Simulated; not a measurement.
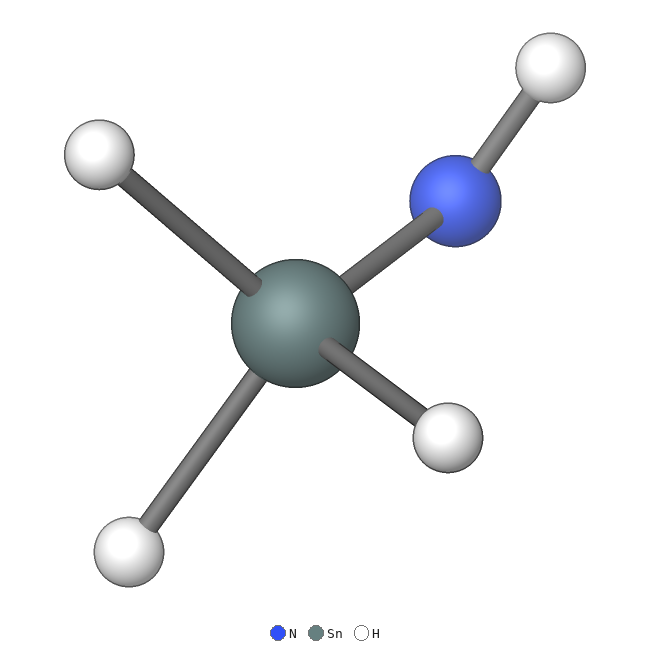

Charge −1, singlet. The geometry was computed by an optimisation with PBE0-D4/def2-TZVPD. No frequency run is at hand to confirm it as a minimum. Level of theory: RKS PBE0-D4/def2-TZVPPD, core potentials on Sn.

Computed properties:

The species is H₄NSn⁻.
- HOMO energy (Kohn–Sham orbital): −0.22 eV

The PBE0-D4/def2-TZVPPD run behind this (6 atoms in its input) took 1.6 s (wall time) on 2 threads of Arm Neoverse V2. The host was shared with other jobs. The program was a development build.
